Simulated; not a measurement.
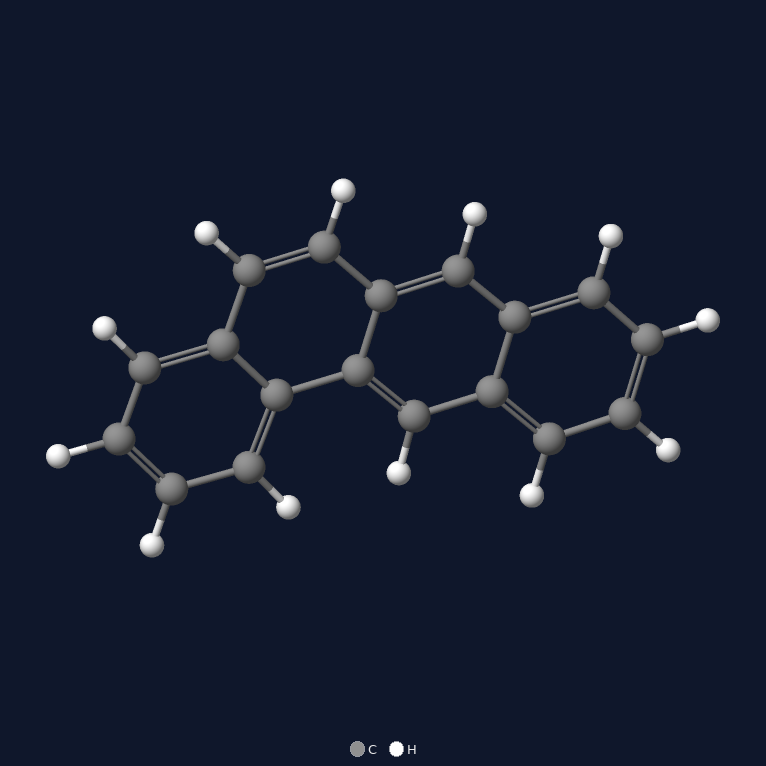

The geometry was computed by an optimisation with PBE0-D4/def2-TZVP. No frequency run is at hand to confirm it as a minimum.

Draw it as a skeletal formula.

SMILES: c1ccc2cc3c(ccc4ccccc43)cc2c1

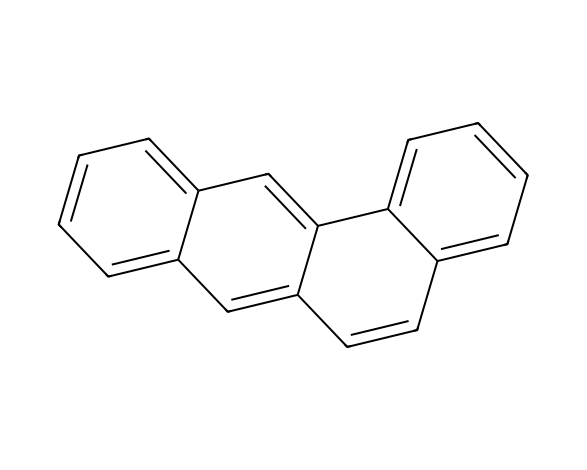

The PBE0-D4/def2-TZVP relaxation behind this (30 atoms in its input) took 14 s of wall time on one NVIDIA H100 GPU, with 10 threads of AMD EPYC 7R13. The host was shared, and the program was a development build.
